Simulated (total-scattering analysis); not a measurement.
# S(Q) of disordered C

The sample is disordered C at 2700 K, 600 atoms in a periodic box. The method: classical molecular dynamics, AIREBO (Stuart, Tutein and Harrison, J. Chem. Phys. 112, 6472 (2000)). The density is 2.47 g/cm³, the mean pressure 3.0 GPa at fixed volume. All curves are averages over 3.0 ps. How it was made: 600 atoms placed at random at 2.47 g/cm³, melted at 6000 K for 4 ps, cooled at 400 K/ps.

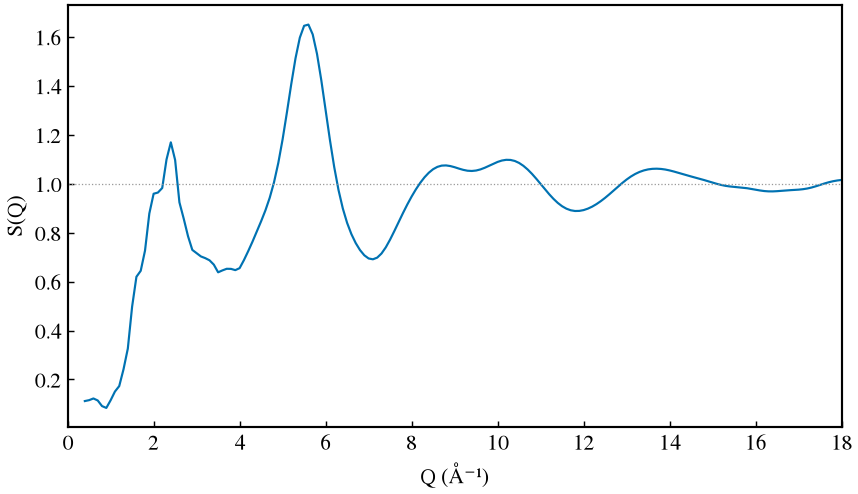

The highest peak, about 1.7, stands at 5.56 Å⁻¹. With a single element every pair has the same weight, so X-rays and neutrons give the same S(Q). The nearest neighbours lie 1.43 Å apart. A smaller peak comes before it, at 2.4 Å⁻¹. Another peak follows at 10.2 Å⁻¹.

Unless a measurement is named, the values are calculated.

Cost of the run (LAMMPS, dynamics of 67593 steps in all, C, 600 atoms): 15 min of wall time on 1 thread of AMD EPYC 9R45 (Zen 5), shared host.
